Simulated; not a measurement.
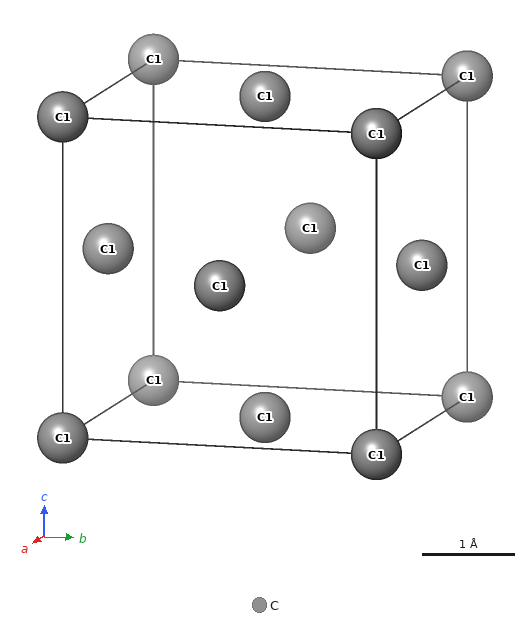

**Figure 1.** The structure (ball-and-stick view of the cell 4 times as large as that of the calculation, set on its symmetry axes, seen slightly off an axis; atoms are numbered from 1 in the order of the input).

## Run report: C, single-point calculation

- system: C (Fm-3m, 1 atom in the cell)
- method: DFT r2SCAN, scalar-relativistic, plane waves, PAW, no spin polarisation

The structure was made by swapping elements on the sites of another compound; it need not be a known phase. It belongs to a series of runs on one base structure; here: fcc type (Fm-3m, No. 225). Figures and captions count atoms from 1; the log counts them from 0 in places.

## Log
```
Engine: dft, x86_64-unknown-linux-gnu
Pseudopotentials: kind: paw
Pseudopotential: C, paw, valence charge 4, recommended cutoff 500 eV (meta_gga), C.paw
Functional definition: r2SCAN
  parameter k0 = 0.174
  parameter k1 = 0.065
  parameter a1 = 4.9479
  exchange = r2scan_x(k0 = k0, k1 = k1, a1 = a1)
  correlation = r2scan_c
Crystal: 1 atoms, lattice volume = 11.468 Å³
Basis set: ecut = 500 eV, 283 PW (Γ), exchange–correlation on 80×80×80 points (64 copies of the dense FFT grid, shifted against one another)
Bands: 6, of which v1, the nominal top of the filled ones, is band 2 counted from 1 (1 counted from 0)
Symmetry: 48 space group operations
Space group: Fm-3m (ITA 225), of the structure as read, at distance tolerance 2.3e-5 Å
k-points: 29 of 512
Non-local potential: C, projectors of the file, l = 0: 2, l = 1: 2, l = 2: 1
PAW form: soft (Blöchl's): semilocal exchange-correlation on the pseudo side does not see the compensation charge
PAW frozen core: C, regenerated for the run's functional (the file was generated under x = pbe(κ = 0.804, μ = 0.2195149727645171), c = pbe(β = 0.06672455060314922))
PAW one-centre angular grid: C, 302 points (default); XC on 239 of its mesh's 2573 points in the sphere
Initial density: superposition of atomic densities (neutral atoms: chi_scale 0, normalization atom), corrected by the library's trained network
Initial wavefunctions: pseudopotential atomic-orbital guess
Functional: x = r2scan, c = r2scan; τ floored in thin density (d = 2e-4 eV/Å³)
SCF iter   1: F=-246.324392 eV  HF=-246.322285 eV  |F-HF|=2.11e-3  |Δ(HF+E_count)|=         —  Δρ=6.17e-3  dr2=1.61e-3  dr2_τ=9.18e-3  ethr=1.77e-3  ⟨swp⟩=5.0  Hψ=1344  notcnv=0
preconditioner: auto → none  [insulator: Δε(μ)=0.159 eV  Ē_g=16.961 eV  σ=0.100 eV  W_gap=0.74  n_scr=0 (ndim 8)  ℏωp=21.9 eV  f_vac=0.000  D(μ)=0.62/eV (n_scr^D=8)  ε∞_Penn≈2.7]
SCF iter   2: F=-246.324398 eV  HF=-246.324297 eV  |F-HF|=1.01e-4  |Δ(HF+E_count)|=   2.01e-3  Δρ=2.90e-3  dr2=3.50e-4  dr2_τ=1.32e-5  ethr=4.03e-5  ⟨swp⟩=3.0  Hψ=505  notcnv=0  defer=4
SCF iter   3: F=-246.324446 eV  HF=-246.324442 eV  |F-HF|=3.17e-6  |Δ(HF+E_count)|=   1.45e-4  Δρ=2.96e-4  dr2=7.46e-6  dr2_τ=2.85e-7  ethr=8.76e-6  ⟨swp⟩=2.2  Hψ=216  notcnv=0  defer=4
SCF iter   4: F=-246.324446 eV  HF=-246.324446 eV  |F-HF|=5.63e-8  |Δ(HF+E_count)|=   3.74e-6  Δρ=1.26e-4  dr2=1.38e-6  dr2_τ=8.62e-8  ethr=1.86e-7  ⟨swp⟩=2.0  Hψ=220  notcnv=0  defer=4
iter 5 did not close the SCF: its close was put off for the readings that it lacked (scf_convergence_deferred on its scf_iter line)
SCF iter   5: F=-246.324446 eV  HF=-246.324446 eV  |F-HF|=3.85e-9  |Δ(HF+E_count)|=   2.64e-7  Δρ=2.41e-5  dr2=4.85e-8  dr2_τ=2.07e-9  ethr=3.45e-8  ⟨swp⟩=2.1  Hψ=219  notcnv=0  defer=4
SCF iter   6: F=-246.324447 eV  HF=-246.324447 eV  |F-HF|=1.22e-11  |Δ(HF+E_count)|=   1.10e-8  Δρ=3.69e-6  dr2=1.17e-9  dr2_τ=4.63e-11  ethr=1.21e-9  ⟨swp⟩=2.8  Hψ=610  notcnv=0
SCF 1 converged in 6 iterations: F = -246.324447 eV  dr2 = 1.17e-9
  greatest PAW one-centre occupation: 0.789 electrons in one spin orbital (limit 2), on the C atom at site 0 (counted from 0), in its partial waves of l = 0
SCF converged after 6 iterations
Free energy (F): -246.324447 eV
Harris-Foulkes:  -246.324447 eV  (|F-HF|=1.22e-11)
Internal energy: -246.321384 eV  (E = F + TS)
E sigma→0 (E₀):  -246.322915 eV
Entropy (-TS):   -0.003062 eV (-3.062 meV/atom)
Fermi energy:    4.332141 eV
--- Per-component energies (eV) ---
  E_band       = -6.250069
  E_kinetic    = 69.502071
  E_local      = -66.259403  (includes V_loc(G=0)·N_el)
  E_nonlocal   = 28.403879
  E_hartree    = 10.154380
  E_xc         = -42.183855
  E_vxc        = -58.084594  (∫ρ·V_xc dr)
  E_paw        = -98.368826  (= ΣΔE_a)
  E_vpaw       = -3.394294  (= ΣTr[D̂ρ^β])
  E_aug_tail   = -0.000000  (compensation charges beyond the density's cutoff)
  E_vtau       = 3.273337  (kinetic-family band-sum trace: ∫τ·v_τ [+ j·A + Jᵃ·Aᵃ] dr)
  E_ewald      = -147.544857
  E_core_change = -0.024774  (= ΣΔE_core)
  E_smearing   = -0.003062  (= −TS)
  E_closure    = -0.000000  (closes the sum)
  Σ components = -246.324447   (vs F -246.324447, Δ=0.00e0)
--- Forces (eV/Å), atoms counted from 1 ---
  atom   1  C     -0.00000000    -0.00000000    -0.00000000
  max |Σ_I F_I| component: 1.93e-33 eV/Å
--- Stress (GPa, compression-positive) ---
      -28.728248       0.000000      -0.000000
        0.000000     -28.728248      -0.000000
       -0.000000       0.000000     -28.728248
  P = ⅓ Tr σ = -28.7282 GPa (-287.282 kbar)
--- Band table (eV; the first three rows and the last of 29) ---
  k-point 0: bands = ["-10.4281", "9.7970", "9.7970", "9.7970", "25.5349", "30.1496"]
  k-point 1: bands = ["-9.9653", "8.4735", "9.6147", "9.6147", "25.8596", "27.6432"]
  k-point 2: bands = ["-8.6045", "5.2376", "9.2113", "9.2113", "24.8010", "27.3677"]
  k-point 28: bands = ["-2.2401", "2.6095", "2.6095", "4.8621", "21.0936", "27.0526"]
```

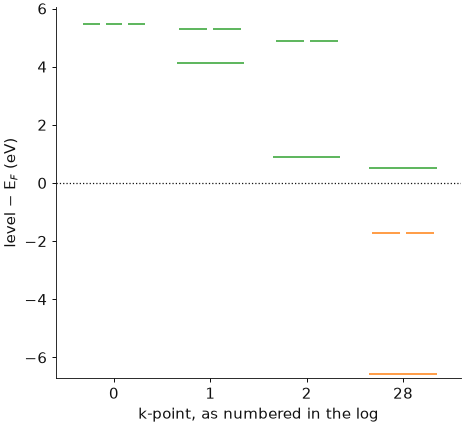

**Figure 2.** Kohn–Sham levels near the Fermi level (dotted) at the few k-points that the log prints; levels within 0.02 eV of each other stand side by side. The system is metallic on the full mesh.

This output came from the following input.

## Input
```yaml
crystal:
  lattice:
    - [0.0, 1.7898390965, 1.7898390965]
    - [1.7898390965, 0.0, 1.7898390965]
    - [1.7898390965, 1.7898390965, 0.0]
  atoms:
    - { symbol: C, position: [0.0, 0.0, 0.0] }
basis:
  ecutwfc: 500
kpoints:
  mp_grid: { grid: [8, 8, 8] }
hamiltonian:
  xc: r2scan
scf:
  occupations: { method: gaussian, width: 0.1 }
  lower_state_search: "off"
output:
  forces: true
  stress: true
  eigenvalues: true
```

## Key numbers

| quantity | value |
| --- | --- |
| outcome | converged |
| space group (tolerance 0.01 Å) | Fm-3m (225) |
| electrons treated | 4 |
| free energy | −246.3244 eV |
| Fermi energy | 4.332 eV |
| gap on the k-point mesh | none (metallic) |
| pressure | −28.73 GPa |
| largest force (length of the vector) | under 0.001 eV/Å |
| hardware | 1 thread of an x86-64 CPU, shared host |
| peak memory | 0.33 GiB |

## Notes

The cell is under a tension of 29 GPa at this level, so it is not at its equilibrium volume.

Run time: the r2SCAN single point behind this took 0.41 s of wall time on one thread (processor not recorded). The program was a development build.
